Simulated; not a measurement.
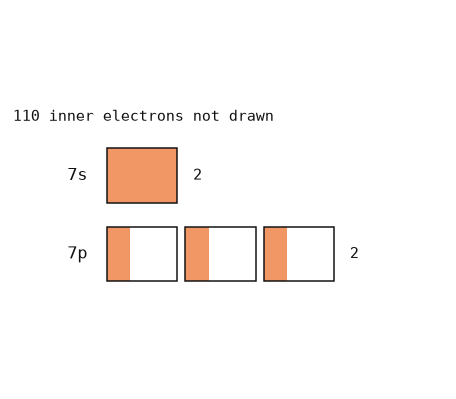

*The outer shells as the input fills them: a box for each of the 2l + 1 orbitals, shaded by the share of the shell that is filled, with the electron count at the right.*

## Atomic calculation for Fl

System: atomic flerovium (Fl) in the configuration [Rn] 5f14 6d10 7s2 7p2 (open shells shared over both j by 2j + 1).
Method: Dirac Kohn-Sham, PBE, spin-unpolarised, spherical densities, point nucleus (the in-house radial solver).

**Input file**
```
Z 114
configuration [Rn] 5f14 6d10 7s2 7p2
relativity Dirac
functional pbe,pbe
spin unpolarised
j_filling average
nucleus point
c 137.035999084
```

Energies in input and log are in hartree, lengths in bohr.

Hardware: 1 CPU thread, shared host.

**The program's output**
```
1s1/2   1   2.0000       -7459.24145197
2s1/2   1   2.0000       -1530.22306878
2p1/2   1   2.0000       -1481.52055455
2p3/2   1   4.0000       -1036.57539044
3s1/2   1   2.0000        -411.31272536
3p1/2   1   2.0000        -390.08595111
3p3/2   1   4.0000        -282.04693498
3d3/2   1   4.0000        -253.15128065
3d5/2   1   6.0000        -235.31313950
4s1/2   1   2.0000        -118.54025513
4p1/2   1   2.0000        -108.60594799
4p3/2   1   4.0000         -77.64158554
4d3/2   1   4.0000         -63.53245827
4d5/2   1   6.0000         -58.68473291
4f5/2   1   6.0000         -40.19471305
4f7/2   1   8.0000         -38.76035303
5s1/2   1   2.0000         -31.34460894
5p1/2   1   2.0000         -26.97404571
5p3/2   1   4.0000         -18.00161823
5d3/2   1   4.0000         -12.02535072
5d5/2   1   6.0000         -10.78467956
5f5/2   1   6.0000          -3.69801787
5f7/2   1   8.0000          -3.42763864
6s1/2   1   2.0000          -5.98627911
6p1/2   1   2.0000          -4.39932198
6p3/2   1   4.0000          -2.45074821
6d3/2   1   4.0000          -0.71310153
6d5/2   1   6.0000          -0.55505477
7s1/2   1   2.0000          -0.57162849
7p1/2   1   0.6667          -0.24405372
7p3/2   1   1.3333          -0.09208994
Etot -49961.38966513989
Ekin 75266.39200416204
Encl -142125.76003280256
Eh 17631.902505656362
Exc -733.9241421557365
err 1.32485787299331e-09
it 15
```

**Orbitals**

```csv
orbital,occupation,energy (eV),⟨r⟩ (bohr),outer maximum (bohr)
1s,2,−202976.3,0.009360,0.00491
2s,2,−41639.5,0.03848,0.0331
2p1/2,2,−40314.2,0.02983,0.0214
2p3/2,4,−28206.7,0.04370,0.0339
3s,2,−11192.4,0.1026,0.0959
3p1/2,2,−10614.8,0.09506,0.0874
3p3/2,4,−7674.9,0.1198,0.112
3d3/2,4,−6888.6,0.1020,0.0841
3d5/2,6,−6403.2,0.1086,0.0899
4s,2,−3225.6,0.2206,0.213
4p1/2,2,−2955.3,0.2167,0.208
4p3/2,4,−2112.7,0.2616,0.252
4d3/2,4,−1728.8,0.2528,0.238
4d5/2,6,−1596.9,0.2644,0.249
4f5/2,6,−1093.8,0.2435,0.203
4f7/2,8,−1054.7,0.2489,0.208
5s,2,−852.930,0.4355,0.424
5p1/2,2,−734.001,0.4432,0.428
5p3/2,4,−489.849,0.5304,0.510
5d3/2,4,−327.226,0.5586,0.526
5d5/2,6,−293.466,0.5839,0.548
6s,2,−162.895,0.8808,0.833
6p1/2,2,−119.712,0.9388,0.875
5f5/2,6,−100.628,0.6670,0.584
5f7/2,8,−93.271,0.6828,0.596
6p3/2,4,−66.688,1.168,1.07
6d3/2,4,−19.404,1.489,1.26
7s,2,−15.555,2.159,1.88
6d5/2,6,−15.104,1.603,1.33
7p1/2,0.667,−6.641,2.699,2.20
7p3/2,1.333,−2.506,4.018,3.11
```

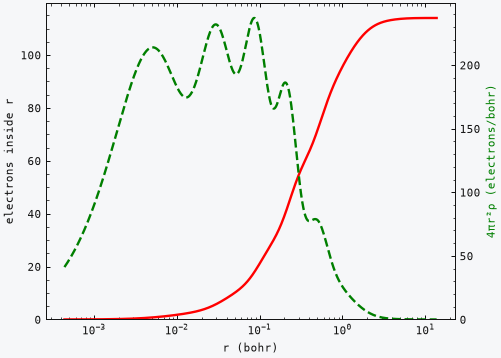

*The number of electrons inside radius r (solid) and the radial density 4πr²ρ (dashed).*

The count levels off at 114 electrons. Half of them lie within 0.320 bohr, 90 % within 1.35 bohr and 99 % within 3.42 bohr. The radial density has minima at 0.0130, 0.0522, 0.149 and 0.402 bohr, where the count stands at 2.3, 10.5, 30.2 and 63.8; these part the shells that the density resolves.

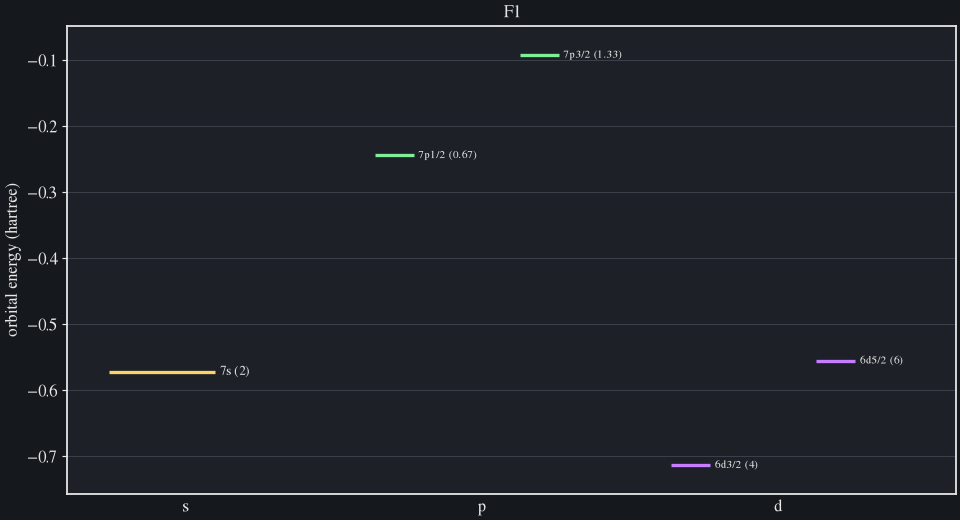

*The outer levels are drawn by angular momentum (occupations in brackets, the lower j at the left of each column).*

The highest occupied level is 7p3/2 at −0.0921 hartree. From the top down the occupied levels run 7p3/2 (−0.0921 hartree), 7p1/2 (−0.244 hartree), 6d5/2 (−0.555 hartree), 7s (−0.572 hartree), 6d3/2 (−0.713 hartree). Spin-orbit splittings: 7p 0.152 hartree, 6d 0.158 hartree.

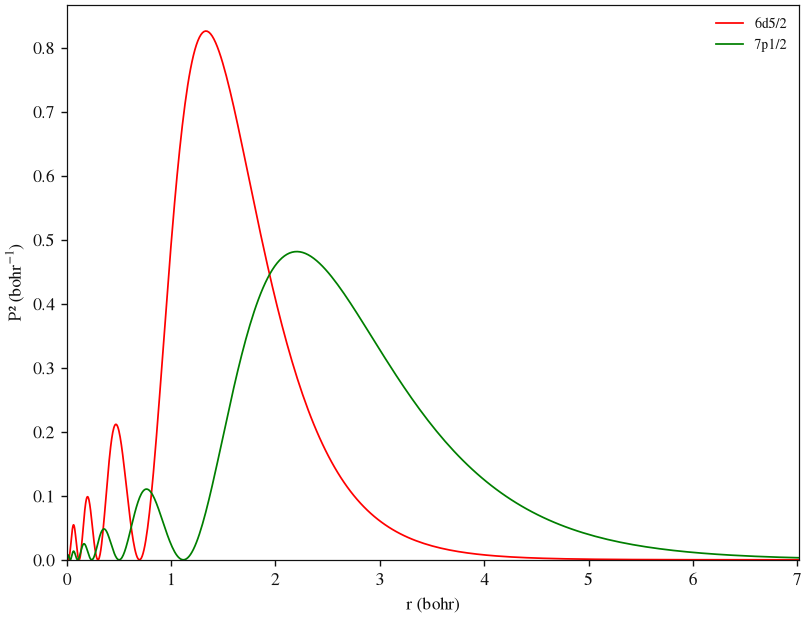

*The radial probability densities P² (large components) of 6d5/2 and 7p1/2.*

6d5/2: outer maximum at 1.33 bohr, ⟨r⟩ = 1.60 bohr, 3 nodes, eigenvalue −15.1 eV; 7p1/2: outer maximum at 2.20 bohr, ⟨r⟩ = 2.70 bohr, 5 nodes, eigenvalue −6.64 eV. The innermost lobes are too small to be seen at this scale.

**Results in brief**

- outcome: converged
- total energy: −49961.3897 hartree
- kinetic energy: 75266.3920 hartree
- electron–nucleus energy: −142125.7600 hartree
- Hartree energy: 17631.9025 hartree
- exchange–correlation energy: −733.924142 hartree
- radius at density 0.001 e/bohr³: 4.79 bohr
- SCF iterations: 15
- wall time: 3.7 s
